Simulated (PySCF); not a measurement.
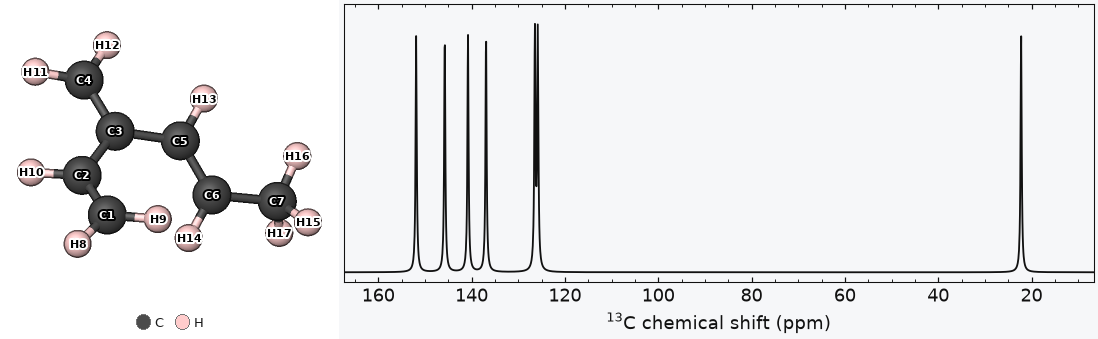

Spectrum and numbered structure of C₇H₁₀, SMILES C=CC(=C)/C=C/C. GIAO shifts, PBE0/pcSseg-1 (IEF-PCM chloroform) in PySCF, at a PBE0-D3(BJ)/def2-SVP geometry (no frequency check), against TMS for ¹³C computed at the same level. fully decoupled, line heights follow the number of nuclei, widths are arbitrary (no quadrupolar broadening); values of one conformer, averaged over methyl-type rotors and exact or near symmetry; other conformers aren't averaged in.

Assign the ¹³C signals to the numbered atoms.

```csv
δ (ppm),nuclei,atoms
151.9,1,C3
145.7,1,C2
140.8,1,C6
136.9,1,C5
126.4,1,C1
125.8,1,C4
22.2,1,C7
```

The order of signals that lie close, as those under 2 ppm apart, is within the error of the method.

Run time: the PBE0/pcSseg-1 NMR shielding run behind this (17 atoms in its input) took 25 s (wall time) on one thread of Arm Neoverse V1, with a peak memory of 0.89 GiB. The host was shared, so the time is rough.
